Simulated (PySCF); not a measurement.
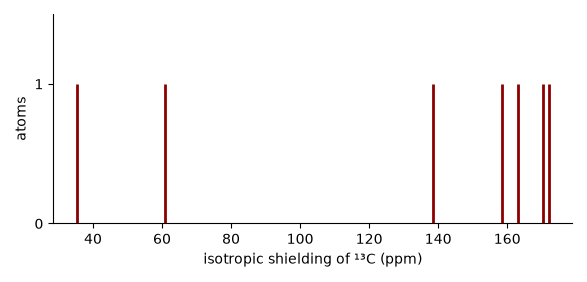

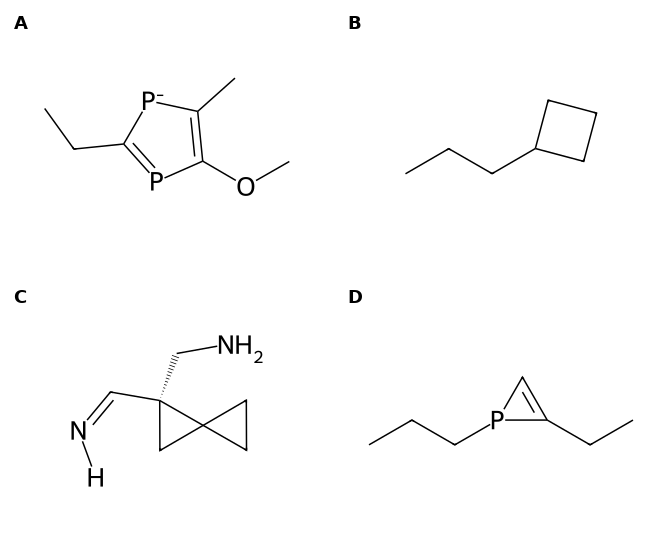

The sticks are computed shieldings of one of the molecules, for one fixed geometry (GFN2-xTB) with near-equal lines merged to their mean. Low shielding means a high chemical shift. Method: GIAO PBE0/pcSseg-1 NMR shielding, non-relativistic, gas phase (PySCF 2.14.0).

Which molecule gives this pattern?

D, `CCCP1C=C1CC`. Its 7 C atoms give lines at 35.3, 60.8, 138.5, 158.5, 163.2, 170.4, 172.0 ppm.

The geometry is semi-empirical. Around P such bond lengths and angles can be off by a tenth of an ångström or more and by several degrees, and values that hang on the shape move with them.

Cost: 4 timed runs behind this (PBE0/pcSseg-1 NMR shielding; inputs of 21 atoms) took 22 to 50 s of wall time each, on one thread of Arm Neoverse V1 or Arm Neoverse V2 (where recorded). Some hosts were shared with other jobs.
